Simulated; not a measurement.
# Zr2N: from a guess to a relaxed structure

The task: take a trial cell of Zr2N to zero force and stress.

Program: an electronic-structure code. Level of theory: DFT PBE, scalar-relativistic, plane waves, PAW. These are calculated values, not measurements.

## (1) Starting point

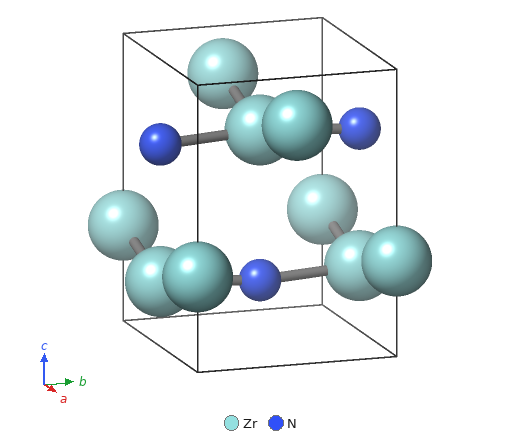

Start, viewed slightly off an axis; zirconium light teal, nitrogen blue. Atoms on the faces are drawn again on the opposite ones. The cell drawn here is the conventional one.

Structure file:

```cif
data_structure
_symmetry_space_group_name_H-M 'Amm2'
_symmetry_Int_Tables_number 38
_cell_length_a 4.4140
_cell_length_b 4.0014
_cell_length_c 5.6239
_cell_angle_alpha 90.000
_cell_angle_beta 90.000
_cell_angle_gamma 90.000
_cell_volume 99.33
loop_
_atom_site_label
_atom_site_type_symbol
_atom_site_symmetry_multiplicity
_atom_site_Wyckoff_symbol
_atom_site_fract_x
_atom_site_fract_y
_atom_site_fract_z
_atom_site_occupancy
Zr1 Zr 2 a 0.00000 0.50000 0.83249 1
Zr2 Zr 2 b 0.50000 0.50000 0.72642 1
N1 N 2 b 0.50000 0.50000 0.20373 1
```

The cell is invented: random cell by space group and Wyckoff sites (Amm2, No. 38). Its size is a rough estimate.

## (2) A first look at the guess

The input, input.yaml:

```yaml
crystal:
  lattice:
    - [4.41398841, 0.0, 0.0]
    - [0.0, 2.00068394, 2.81192554]
    - [0.0, -2.00068394, 2.81192554]
  atoms:
    - { symbol: Zr, position: [0.0, 0.33249027, 0.33249027] }
    - { symbol: Zr, position: [0.5, 0.22641617, 0.22641617] }
    - { symbol: "N", position: [0.5, 0.70372777, 0.70372777] }
basis:
  ecutwfc: 420
kpoints:
  mp_grid: { grid: [4, 6, 6] }
hamiltonian:
  xc: pbe
scf:
  occupations: { method: gaussian, width: 0.1 }
  lower_state_search: "off"
output:
  forces: true
  stress: true
  eigenvalues: true
```

The run is started by

```console
> dft run input.yaml --threads 1 --pin off --max-ram 2560MiB --backend cpu --events-out ev --progress --plain --runs-dir out
```

What it wrote (excerpt; [...] marks lines left out):

```text
Warning: RAYON_NUM_THREADS=1 ignored (pool sized by the plan → 1); use --threads N
[...]
Pseudopotentials: kind: paw
Pseudopotential: Zr, paw, valence charge 12, recommended cutoff 420 eV (normal), Zr.paw
Pseudopotential: N, paw, valence charge 5, recommended cutoff 420 eV (normal), N.paw
Functional definition: PBE
[...]
Crystal: 3 atoms, lattice volume = 49.664 Å³
Basis set: ecut = 420 eV, 969 PW (Γ), exchange–correlation on 60×48×48 points (8 copies of the dense FFT grid, shifted against one another)
Bands: 19, of which v1, the nominal top of the filled ones, is band 15 counted from 1 (14 counted from 0)
Symmetry: 4 space group operations
Space group: Amm2 (ITA 38), of the structure as read, at distance tolerance 3.7e-5 Å
[...]
Free energy (F): -8748.120309 eV
[...]
E sigma→0 (E₀):  -8748.112312 eV
Entropy (-TS):   -0.015993 eV (-5.331 meV/atom)
Fermi energy:    14.355556 eV
[...]
--- Forces (eV/Å), atoms counted from 1 ---
  atom   1  Zr    -0.00000000     0.00000000     3.13869127
  atom   2  Zr    -0.00000000     0.00000000    -1.69789247
  atom   3  N     -0.00000000     0.00000000    -1.44079198
[...]
--- Stress (GPa, compression-positive) ---
       72.013441      -0.000000       0.000000
       -0.000000      33.232406      -0.000000
        0.000000      -0.000000     -11.685081
  P = ⅓ Tr σ = 31.1869 GPa (311.869 kbar)
--- Band table (eV; the first three rows and the last of 39) ---
  k-point 0: bands = ["-34.8076", "-33.2191", "-15.3199", "-12.7015", "-12.2711", "-11.6099", "-11.5726", "-9.4105", "-0.2634", "11.2779", "11.3053", "11.8747", "12.4672", "13.1022", "13.5897", "14.5357", "15.0928", "15.2645", "15.7458"]
[...]
```

It took 1.3 s on 1 thread of AMD EPYC 9R45 (Zen 5), shared host; peak memory 0.37 GiB.

Read-out: pressure 31.2 GPa, largest force 3.14 eV/Å, gap on this mesh none (metal). A cheap, loose relaxation comes first.

(Part 1 of 3 ends here.)
